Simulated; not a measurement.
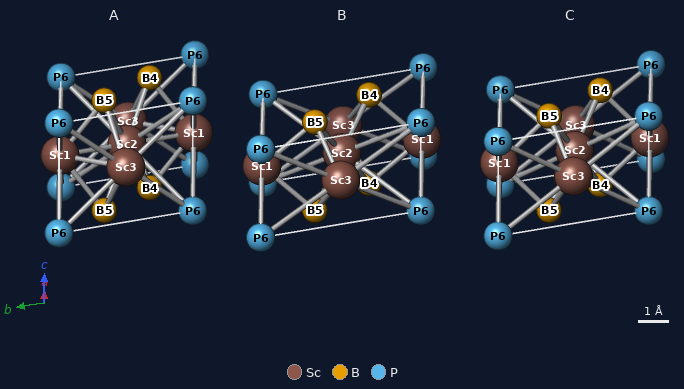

3 geometries from one relaxation of crystalline Sc₃B₂P (a generated structure, set up in P6/mmm) (coarse preliminary run), in shuffled order. The picture is a ball-and-stick view of the cell of the calculation, seen from a free direction.

Level of theory: DFT PBE, scalar-relativistic, plane waves, PAW. (plane-wave cutoff 420 eV; k-point mesh 6 × 6 × 4; occupations gaussian; smearing width 0.1 eV; no spin polarisation; cell and atoms relaxed; force threshold 0.04 eV/Å; at most 70 steps)

Order the frames from highest to lowest energy.

A, C, B. They are steps 0, 3, 10, at +3.177 eV per cell of the calculation, +0.479 eV per cell of the calculation relative to the last. The energy falls by 3.177 eV per cell of the calculation in 8 accepted moves (10 points after the start). All forces vanish by symmetry, so only the cell relaxes. Pressure: 8.09 GPa at the start and −0.03 GPa at the end. At 2 points the geometry stayed and the basis and grid were re-selected for the new cell (energy shift of 71.0 meV per cell of the calculation at most each time). The atoms keep their places relative to the cell (all moves are under 0.005 Å). The volume changes by +14.9 %, with a = b 5.223 → 6.249 Å (+19.6 %), c 3.925 → 3.151 Å (−19.7 %). Near-neighbour distances that change, for instance: Sc1–Sc1 3.925 → 3.151 Å, Sc1–Sc2 2.611 → 3.125 Å, Sc1–P6 3.267 → 3.499 Å, Sc1–B4 2.475 → 2.395 Å. Among the angles between lasting bonds that change: B4–Sc1–B4 104.9° → 82.3°, Sc1–B4–Sc1 104.9° → 82.3°, B4–Sc1–B5 75.1° → 97.7°. The space group stays P6/mmm (No. 191).

Limits of the set-up: the k-point mesh may be coarse for a cell with partly filled bands.

The PBE cell relaxation behind this (6 atoms in its input) took 1.7 min of wall time on one thread of Intel Xeon at 2.5 GHz (Skylake/Cascade Lake), with a peak memory of 0.42 GiB. Command: `dft run input.yaml --threads 1 --pin off --max-ram 2560MiB --backend cpu --events-out ev --progress --plain --runs-dir out`. The host was shared, so the time is rough. The program was a development build.
